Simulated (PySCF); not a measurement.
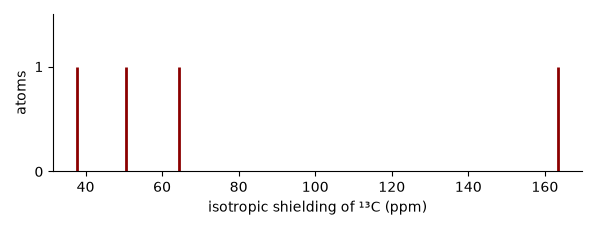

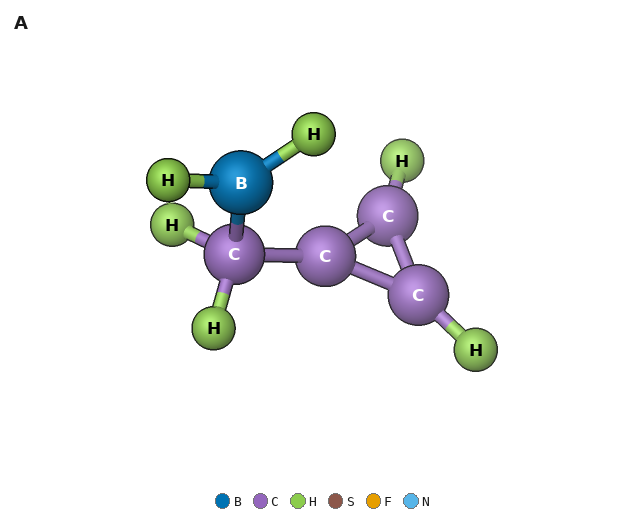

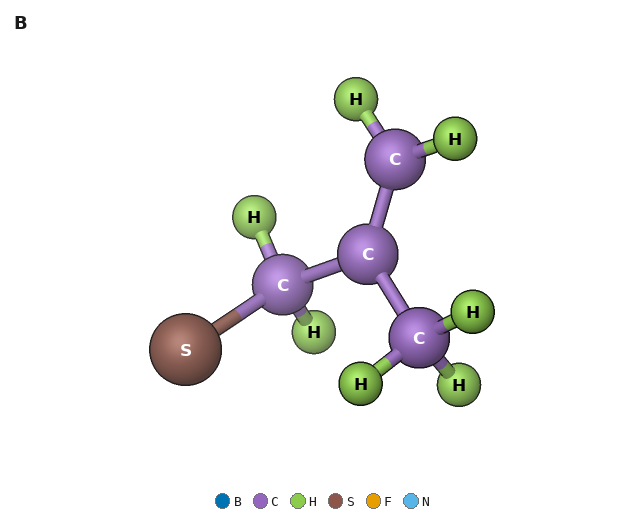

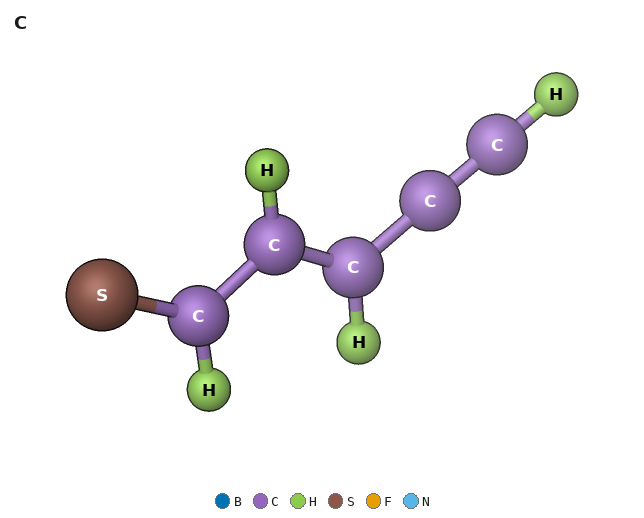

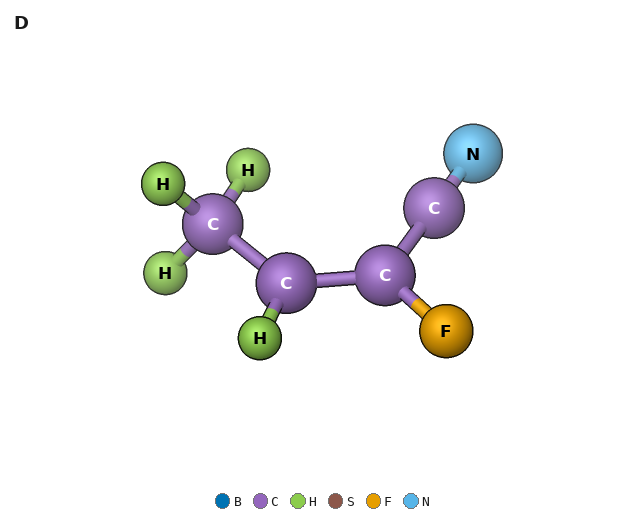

The sticks are computed shieldings of one of the molecules, for one fixed geometry (PBE0-D3(BJ)/def2-SVP) with near-equal lines merged to their mean. Low shielding means a high chemical shift. Method: GIAO B97-D/pcSseg-2 NMR shielding, non-relativistic, gas phase (PySCF 2.14.0).

**Which molecule gives this pattern?**

D, `C/C=C(/F)C#N`. Its 4 C atoms give lines at 37.8, 50.6, 64.4, 163.3 ppm.

Time and hardware: 4 timed runs behind this (B97-D/pcSseg-2 NMR shielding; inputs of 10 to 12 atoms) needed 36 to 46 s of wall time each, on one thread (processor not recorded).
